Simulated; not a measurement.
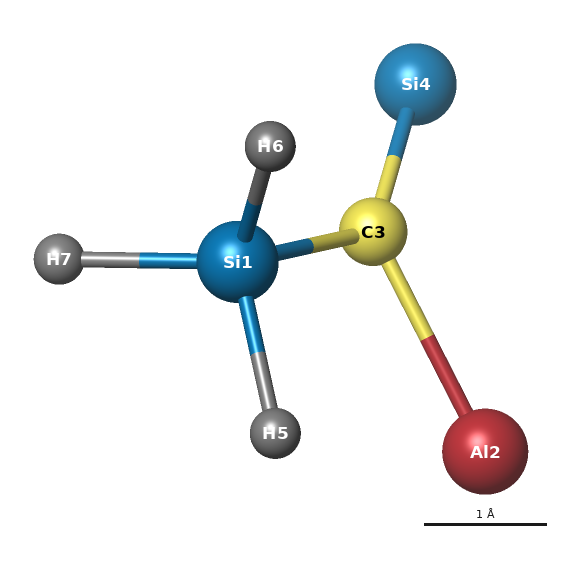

Numbered structure. Computed geometry: PBE-D4/def2-SVP optimisation. No frequency run is at hand to confirm it as a minimum.

Give the bond lengths.

```csv
bond,length (Å)
Si1–C3,1.854
Si1–H5,1.533
Si1–H6,1.505
Si1–H7,1.505
Al2–C3,2.029
C3–Si4,1.710
```

Time and hardware: the calculation behind this (7 atoms in its input) needed 37 s (wall time) on 2 threads of Arm Neoverse V1. The host was shared, and the program was a development build.
